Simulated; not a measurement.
# Simulated STM of Cu(111)-(2x2)-Te, top site, part 2 of 3

What would an STM show on Cu(111)-(2x2)-Te, top site at several biases?

Plane-wave DFT, PBEsol, built-in PAW (the session's first sound run).

So far, work function, upper face (eV): step 2 (relaxation) 4.89.

### 3. Band densities for the images

This step: plane-wave DFT, PBEsol, built-in PAW; Tersoff-Hamann images.

In the Tersoff-Hamann model the current follows the density of the states between the Fermi level and the bias, at the tip's place. That density is a faint tail, so the mesh is dense, empty bands are added and converged tightly, and narrow windows give the spectrum.

input.yaml reads:

```yaml
crystal:
  lattice:
    - [5.1053109602, 0.0, 0.0]
    - [2.5526554801, 4.4213289857, 0.0]
    - [0.0, 0.0, 26.0061739527]
  atoms:
    - { symbol: Cu, position: [0.0, 0.0, 0.3268454643] }
    - { symbol: Cu, position: [0.0, 0.5, 0.3268454643] }
    - { symbol: Cu, position: [0.5, 0.0, 0.3268454643] }
    - { symbol: Cu, position: [0.5, 0.5, 0.3268454643] }
    - { symbol: Cu, position: [0.1666666667, 0.1666666667, 0.4069892977] }
    - { symbol: Cu, position: [0.1666666667, 0.6666666667, 0.4069892977] }
    - { symbol: Cu, position: [0.6666666667, 0.1666666667, 0.4069892977] }
    - { symbol: Cu, position: [0.6666666667, 0.6666666667, 0.4069892977] }
    - { symbol: Cu, position: [0.3333333333, 0.3333333333, 0.4872848241] }
    - { symbol: Cu, position: [0.3419338251, 0.8290330874, 0.4840995919] }
    - { symbol: Cu, position: [0.8290330874, 0.3419338251, 0.4840995919] }
    - { symbol: Cu, position: [0.8290330874, 0.8290330874, 0.4840995919] }
    - { symbol: Cu, position: [0.0, 0.0, 0.554343208] }
    - { symbol: Cu, position: [-0.0016506404, 0.5008253202, 0.5670548095] }
    - { symbol: Cu, position: [0.5008253202, -0.0016506404, 0.5670548095] }
    - { symbol: Cu, position: [0.5008253202, 0.5008253202, 0.5670548095] }
    - { symbol: Te, position: [0.0, 0.0, 0.6443018796] }
kpoints:
  mp_grid: { grid: [12, 12, 1] }
hamiltonian:
  xc: pbesol
scf:
  occupations: { method: fermi_dirac, width: 0.05 }
  convergence: { dr2_threshold: 1.0e-09 }
  n_extra_bands: 33
efield:
  axis: 3
  dipole_correction: true
  ramp_position: 0.97
  ramp_width: 0.06
output:
  band_densities:
    - { e_range: [-0.3, 0] }
    - { e_range: [-1.0, 0] }
    - { e_range: [-2.0, 0] }
    - { e_range: [0, 0.3] }
    - { e_range: [0, 1.0] }
    - { e_range: [0, 2.0] }
    - { e_range: [-2.0, -1.8] }
    - { e_range: [-1.8, -1.6] }
    - { e_range: [-1.6, -1.4] }
    - { e_range: [-1.4, -1.2] }
    - { e_range: [-1.2, -1.0] }
    - { e_range: [-1.0, -0.8] }
    - { e_range: [-0.8, -0.6] }
    - { e_range: [-0.6, -0.4] }
    - { e_range: [-0.4, -0.2] }
    - { e_range: [-0.2, 0.0] }
    - { e_range: [0.0, 0.2] }
    - { e_range: [0.2, 0.4] }
    - { e_range: [0.4, 0.6] }
    - { e_range: [0.6, 0.8] }
    - { e_range: [0.8, 1.0] }
    - { e_range: [1.0, 1.2] }
    - { e_range: [1.2, 1.4] }
    - { e_range: [1.4, 1.6] }
    - { e_range: [1.6, 1.8] }
    - { e_range: [1.8, 2.0] }
  band_residual_tolerance: 0.0001
  dos: { projected: true, e_range: [-5, 4] }
  write_potential: true
  write_density: true
  volumetric_format: npy
```

Command:

```sh
$ dft run input.yaml --threads 4 --pin off --max-ram 12288MiB --backend cpu --events-out ev --progress --plain --runs-dir out
```

Numbers of over 12 decimals in the logs are rounded to 6 here.

Output:

```text
[...]
Crystal: 17 atoms, lattice volume = 587.018 Å³
Basis set: ecut = 420 eV, 11553 PW (Γ)
Bands: 193, of which v1, the nominal top of the filled ones, is band 160 counted from 1 (159 counted from 0)
Symmetry: 6 space group operations
[...]
k-points: 19 of 144 (time reversal used)
[...]
SCF iter   1: F=—  HF=-112317.820015 eV  |F-HF|=—  |Δ(HF+E_count)|=         —  Δρ=1.11e-2  dr2=4.26e-1  ethr=1.77e-3  p=-0.010 e·Å  D=-2.98e-3 V/Å  ΔV_dip=0.08 eV  dr2_dipole=1.16e-4  V_vac-E_F(+/−)=4.93/4.86 eV  ⟨swp⟩=6.9  Hψ=14935  notcnv=0  defer=323
[...]
SCF iter  14: F=-112317.741109 eV  HF=-112317.741109 eV  |F-HF|=1.27e-9  |Δ(HF+E_count)|=   2.24e-9  Δρ=4.36e-7  dr2=8.39e-10  ethr=1.00e-12  p=0.005 e·Å  D=1.42e-3 V/Å  ΔV_dip=-0.04 eV  dr2_dipole=1.34e-11  V_vac-E_F(+/−)=4.87/4.91 eV  ⟨swp⟩=20.7  Hψ=18142  notcnv=0
SCF 1 converged in 14 iterations: F = -112317.741109 eV  dr2 = 8.39e-10
[...]
SCF converged after 14 iterations
Free energy (F): -112317.741109 eV
[...]
Internal energy: -112317.681906 eV  (E = F + TS)
E sigma→0 (E₀):  -112317.711508 eV
Entropy (-TS):   -0.059203 eV (-3.483 meV/atom)
Fermi energy:    2.791538 eV
Dipole field:    D = 0.001425 V/Å  (p = 0.004624 e·Å, saw-weighted, corrected)
Work function:   Φ+ = 4.8709 eV   Φ− = 4.9080 eV
[...]
--- Band table (eV; the first three rows and the last of 19) ---
  k-point 0: bands = [... 156 lower, 2.2174, 2.5299, 2.7975, 2.7975, 3.5266, 3.7359, 3.7359, 3.9741, ... 29 higher]
  k-point 1: bands = [... 156 lower, 2.2558, 2.4532, 2.6362, 2.7799, 3.1343, 3.4708, 3.6368, 3.9916, ... 29 higher]
  k-point 2: bands = [... 156 lower, 1.8800, 2.3996, 2.6285, 2.7434, 2.7743, 3.2565, 3.5388, 3.8687, ... 29 higher]
  k-point 18: bands = [... 156 lower, 1.6357, 1.6684, 1.6852, 2.6923, 2.7035, 3.2186, 4.6907, 4.7049, ... 29 higher]
--- Band densities, each state counted as filled ---
  window                                       electrons  max residual (eV)  cut levels
  e_range: [-0.3, 0]                            2.277778             3.3e-6           0
  e_range: [-1, 0]                              7.208333             3.3e-6           0
  e_range: [-2, 0]                             51.986111             3.3e-6           0
  e_range: [0, 0.3]                             1.111111             2.5e-5           0
  e_range: [0, 1]                               5.097222             4.5e-5           0
  e_range: [0, 2]                               9.972222             4.5e-5           0
  e_range: [-2, -1.8]                          12.736111             1.0e-6           0
  e_range: [-1.8, -1.6]                        14.472222             1.2e-6           0
  e_range: [-1.6, -1.4]                        12.861111             1.1e-6           0
  e_range: [-1.4, -1.2]                         2.513889             1.6e-6           0
  e_range: [-1.2, -1]                           2.194444             1.2e-6           0
  e_range: [-1, -0.8]                           1.666667             9.6e-7           0
  e_range: [-0.8, -0.6]                         1.541667             1.1e-6           0
  e_range: [-0.6, -0.4]                         1.472222             9.6e-7           0
  e_range: [-0.4, -0.2]                         0.638889             8.7e-7           0
  e_range: [-0.2, 0]                            1.888889             3.3e-6           0
  e_range: [0, 0.2]                             0.861111             1.9e-5           0
  e_range: [0.2, 0.4]                           0.750000             2.9e-5           0
  e_range: [0.4, 0.6]                           1.486111             2.2e-5           0
  e_range: [0.6, 0.8]                           1.138889             1.1e-5           0
  e_range: [0.8, 1]                             0.861111             4.5e-5           0
  e_range: [1, 1.2]                             0.597222             1.9e-5           0
  e_range: [1.2, 1.4]                           1.222222             3.6e-5           0
  e_range: [1.4, 1.6]                           1.333333             2.7e-5           0
  e_range: [1.6, 1.8]                           0.833333             3.9e-5           0
  e_range: [1.8, 2]                             0.888889             2.7e-5           0
```

The job ended after 2.8 min (4 threads of Arm Neoverse V1, shared host; peak memory 3.7 GiB).

In the SCF lines HF is the Harris–Foulkes energy and dr2 the Hartree energy of the density residual, in eV; the loop may stop once dr2 is under the threshold and the program's other checks hold. Hψ counts applications of the Hamiltonian.

This step gave:

```yaml
energy_at_zero_smearing: -112317.7115 eV
work_function_upper_face: 4.871 eV
work_function_lower_face: 4.908 eV
dipole_along_the_normal: 0.004624 e·Å
decay_constant_at_minus_0p3_v: 1.263 Å⁻¹
decay_constant_at_minus_1_v: 1.305 Å⁻¹
decay_constant_at_minus_2_v: 1.324 Å⁻¹
decay_constant_at_plus_0p3_v: 1.233 Å⁻¹
decay_constant_at_plus_1_v: 1.193 Å⁻¹
decay_constant_at_plus_2_v: 1.026 Å⁻¹
step_between_the_vacuum_levels: -0.03708 eV
```

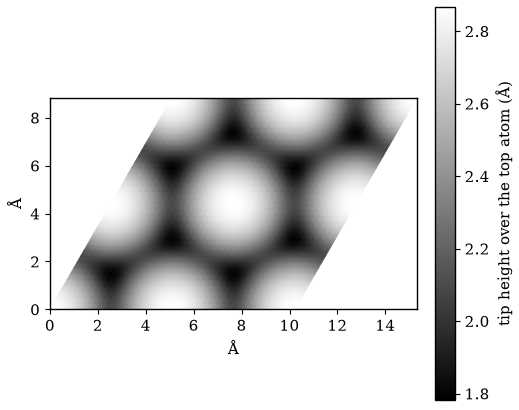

Tip height over the top atom over a1 and a2. Constant current at the density 2.827e-04 e/Å^3, sample bias +1 V. The cell is repeated, with its origin at the lower left corner.

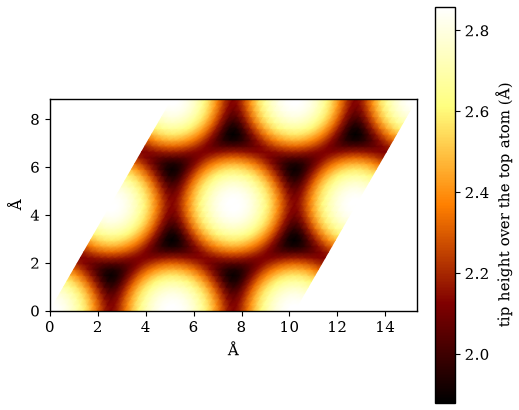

Tip height over the top atom over a1 and a2. Constant current at the density 7.378e-04 e/Å^3, sample bias +2 V. The cell is repeated, with its origin at the lower left corner.

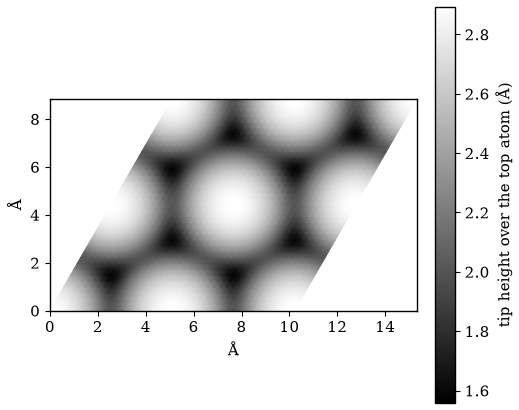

Tip height over the top atom over a1 and a2. Constant current at the density 9.802e-05 e/Å^3, sample bias -0.3 V. The cell is repeated, with its origin at the lower left corner.

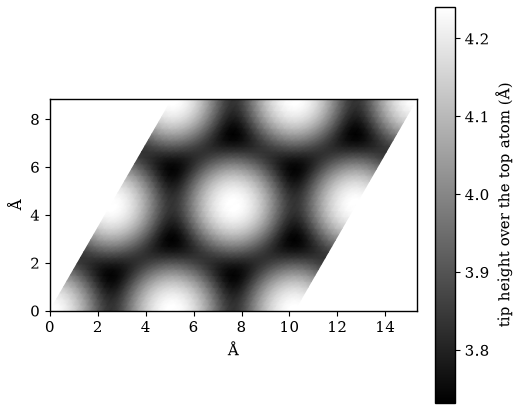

Tip height over the top atom over a1 and a2. Constant current at the density 1.062e-05 e/Å^3, sample bias -2 V. The cell is repeated, with its origin at the lower left corner.

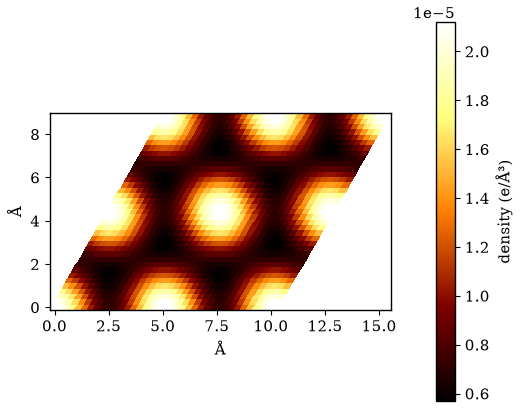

Density over a1 and a2. Constant height 4 Å over the top atom, sample bias -2 V. The cell is repeated, with its origin at the lower left corner.

The local density of states 4 A over the top atom by energy, zero at the Fermi level; values in e/(Å³ eV):

```csv
energy (eV),mean over the cell,over Te (atom 17)
-1.90,1.1e-6,2.2e-6
-1.70,1.3e-6,3.1e-6
-1.50,2.3e-6,4.9e-6
-1.30,4.8e-6,1.2e-5
-1.10,8.4e-6,1.5e-5
-0.90,6.2e-6,1.2e-5
-0.70,7.4e-6,2.0e-5
-0.50,8.1e-6,1.3e-5
-0.30,4.1e-6,6.3e-6
-0.10,9.3e-6,2.1e-5
0.10,1.1e-5,2.2e-5
0.30,5.1e-6,9.7e-6
0.50,9.9e-6,2.0e-5
0.70,6.1e-6,9.1e-6
0.90,8.1e-6,1.4e-5
1.10,1.8e-5,3.3e-5
1.30,2.6e-5,4.4e-5
1.50,1.6e-5,2.3e-5
1.70,2.7e-5,3.3e-5
1.90,3.9e-5,5.8e-5
```

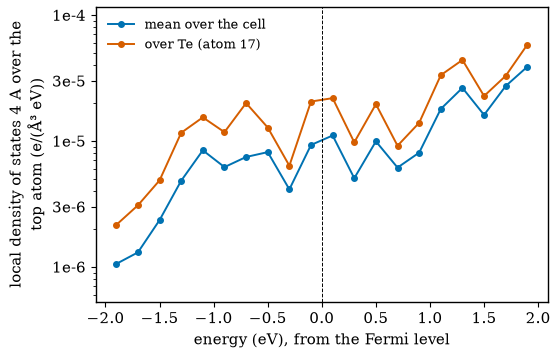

Local density of states 4 A over the top atom against energy.

States from -2 to 0 eV. The planar mean of the window's density by height over the top atom:

```csv
height over the top atom (Å),planar mean of the window's density (e/Å³)
1.50,0.00768
1.75,0.00410
2.00,0.00214
2.25,0.00111
2.50,5.7e-4
2.75,2.9e-4
3.00,1.5e-4
3.25,7.8e-5
3.50,4.0e-5
3.75,2.1e-5
4.00,1.1e-5
4.25,5.5e-6
4.50,2.8e-6
4.75,1.5e-6
5.00,7.6e-7
5.25,3.9e-7
5.50,2.1e-7
5.75,1.1e-7
6.00,5.6e-8
6.25,2.9e-8
6.50,1.5e-8
6.75,8.1e-9
7.00,4.3e-9
7.25,2.2e-9
```

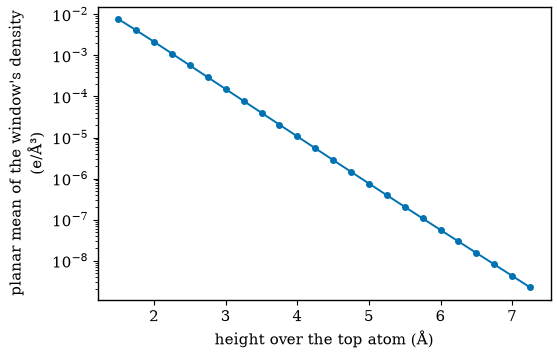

Planar mean of the window's density against height over the top atom.

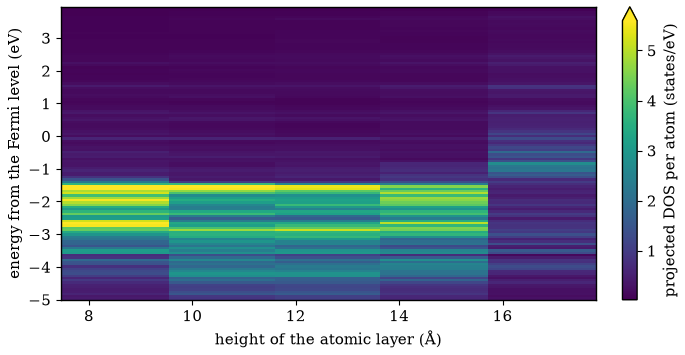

Projected DOS per atom over height of the atomic layer and energy from the Fermi level. Layers: Cu4 Cu4 Cu4 Cu4 Te from below.

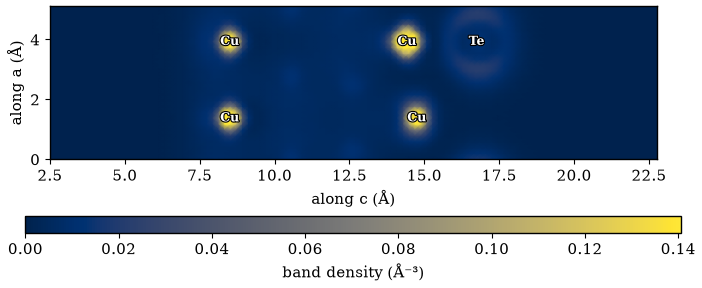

Band density in the ca plane at fractional y = 0.000, with atoms of Cu and Te within 0.2 Å of it. The map starts off the cell's origin, so that atoms lie inside it. The far vacuum is left out of the map.

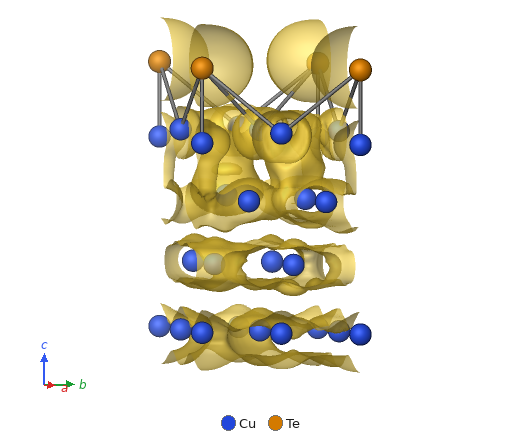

Surface of band density = 0.0064 Å⁻³, which holds about 70 % of the integral of its size.

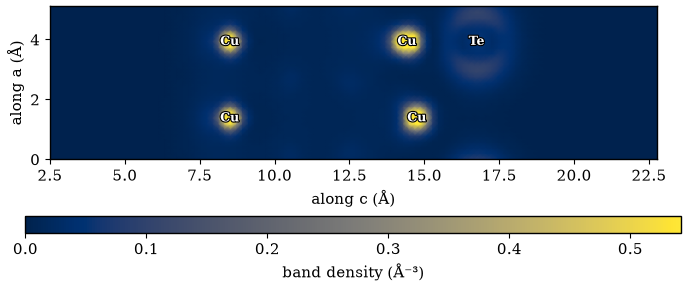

Band density in the ca plane at fractional y = 0.000, with atoms of Cu and Te within 0.2 Å of it. The map starts off the cell's origin, so that atoms lie inside it. The far vacuum is left out of the map.

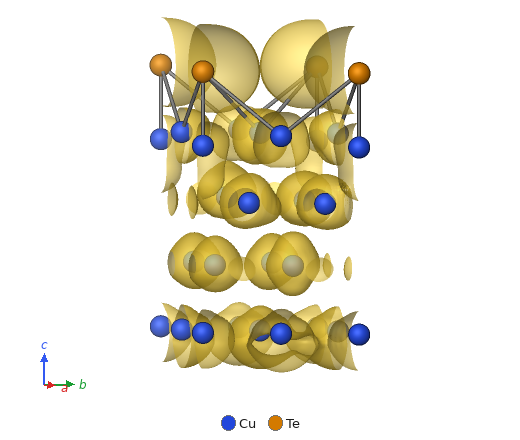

Surface of band density = 0.018 Å⁻³, which holds about 70 % of the integral of its size.

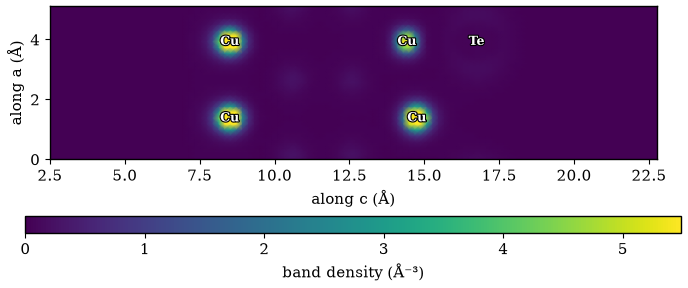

Band density in the ca plane at fractional y = 0.000, with atoms of Cu and Te within 0.2 Å of it. The map starts off the cell's origin, so that atoms lie inside it. The far vacuum is left out of the map.

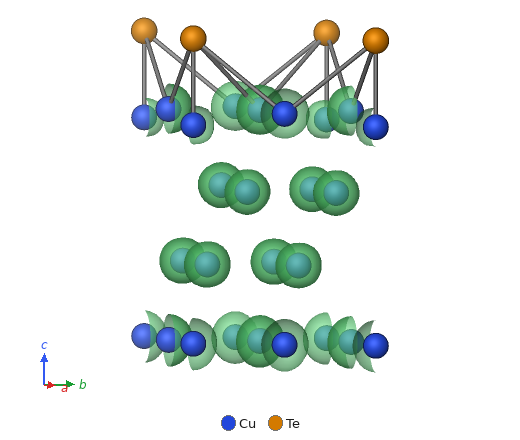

Surface of band density = 0.52 Å⁻³, which holds about 70 % of the integral of its size.

By hand: a state at energy E under a flat barrier decays with κ = 0.512 √(barrier in eV) Å⁻¹. For the window at +0.3 V the mean barrier is 4.87 − (+0.15) = 4.72 eV, so κ = 1.11 Å⁻¹ for states at the zone centre; the fit gives 1.23 Å⁻¹. It is larger, as for states with momentum along the surface, which decay faster.

Over the biases and setpoints the corrugation runs from 0.39 to 1.3 Å.

### 4. Another functional: hamiltonian.xc = "pbe"

This step: plane-wave DFT, PBE, built-in PAW; Tersoff-Hamann images, but for the change named below.

The geometry is kept and the functional is PBE; other changes against the main runs: but for the change named below files.

input.yaml, the sections that differ from step 3:

```yaml
hamiltonian:
  xc: pbe
output:
  band_densities: [{ e_range: [-1.0, 0] }, { e_range: [0, 1.0] }]
  write_potential: true
  write_density: true
  volumetric_format: npy
# crystal, kpoints, scf, efield: as in step 3
```

Output:

```text
[...]
Crystal: 17 atoms, lattice volume = 587.018 Å³
Basis set: ecut = 420 eV, 11553 PW (Γ)
Bands: 193, of which v1, the nominal top of the filled ones, is band 160 counted from 1 (159 counted from 0)
Symmetry: 6 space group operations
[...]
k-points: 19 of 144 (time reversal used)
[...]
SCF iter   1: F=—  HF=-112979.465117 eV  |F-HF|=—  |Δ(HF+E_count)|=         —  Δρ=2.28e-3  dr2=6.27e-2  ethr=1.77e-3  p=-0.010 e·Å  D=-2.98e-3 V/Å  ΔV_dip=0.08 eV  dr2_dipole=3.51e-4  V_vac-E_F(+/−)=4.84/4.76 eV  ⟨swp⟩=6.9  Hψ=14880  notcnv=0  defer=308
[...]
SCF iter  13: F=-112979.486367 eV  HF=-112979.486367 eV  |F-HF|=7.39e-9  |Δ(HF+E_count)|=   1.53e-8  Δρ=4.38e-7  dr2=7.38e-10  ethr=1.00e-12  p=-0.005 e·Å  D=-1.59e-3 V/Å  ΔV_dip=0.04 eV  dr2_dipole=3.76e-12  V_vac-E_F(+/−)=4.83/4.78 eV  ⟨swp⟩=16.1  Hψ=21612  notcnv=0
SCF 1 converged in 13 iterations: F = -112979.486367 eV  dr2 = 7.38e-10
[...]
SCF converged after 13 iterations
Free energy (F): -112979.486367 eV
[...]
Internal energy: -112979.427122 eV  (E = F + TS)
E sigma→0 (E₀):  -112979.456745 eV
Entropy (-TS):   -0.059246 eV (-3.485 meV/atom)
Fermi energy:    2.913154 eV
Dipole field:    D = -0.001595 V/Å  (p = -0.005175 e·Å, saw-weighted, corrected)
Work function:   Φ+ = 4.8254 eV   Φ− = 4.7839 eV
[...]
--- Band table (eV; the first three rows and the last of 19) ---
  k-point 0: bands = [... 156 lower, 2.3428, 2.6637, 2.9255, 2.9255, 3.6574, 3.8649, 3.8649, 4.1147, ... 29 higher]
  k-point 1: bands = [... 156 lower, 2.3819, 2.5759, 2.7647, 2.9061, 3.2655, 3.6031, 3.7675, 4.1318, ... 29 higher]
  k-point 2: bands = [... 156 lower, 1.9915, 2.5273, 2.7532, 2.8663, 2.8943, 3.3890, 3.6689, 4.0041, ... 29 higher]
  k-point 18: bands = [... 156 lower, 1.7479, 1.7810, 1.7971, 2.8093, 2.8204, 3.3393, 4.8146, 4.8287, ... 29 higher]
--- Band densities, each state counted as filled ---
  window                                       electrons  max residual (eV)  cut levels
  e_range: [-1, 0]                              7.041667             3.7e-6           0
  e_range: [0, 1]                               4.847222             5.0e-5           0
```

Elapsed: 2.4 min, on 4 threads; peak memory 3.7 GiB.

This step gave:

- energy at zero smearing: -112979.4567 eV
- work function, upper face: 4.825 eV
- work function, lower face: 4.784 eV
- dipole along the normal: -0.005175 e·Å
- decay constant at -1 V: 1.297 Å⁻¹
- decay constant at +1 V: 1.183 Å⁻¹
- step between the vacuum levels: 0.04147 eV

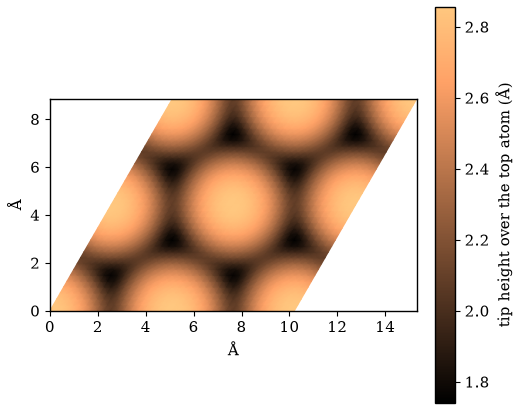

Tip height over the top atom over a1 and a2. Constant current at the density 3.633e-04 e/Å^3, sample bias -1 V. The cell is repeated, with its origin at the lower left corner.

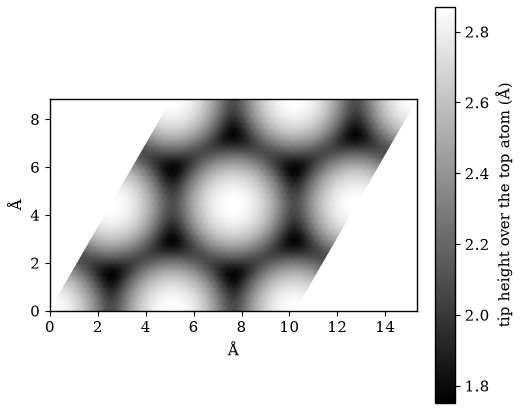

Tip height over the top atom over a1 and a2. Constant current at the density 2.993e-04 e/Å^3, sample bias +1 V. The cell is repeated, with its origin at the lower left corner.

The work function comes to 4.83 eV, -0.05 eV from the first level.

(Part 2 of 3 ends here.)

[Logs are printed without paths, hosts, clocks, repeated set-up lines and the standing remarks that a program may print on its own settings, such as how far it seeks lower states.]

[Hosts, paths, dates, database ids (printed as entryN), source tags and the programs' standing remarks are cut or masked in the printed files.]
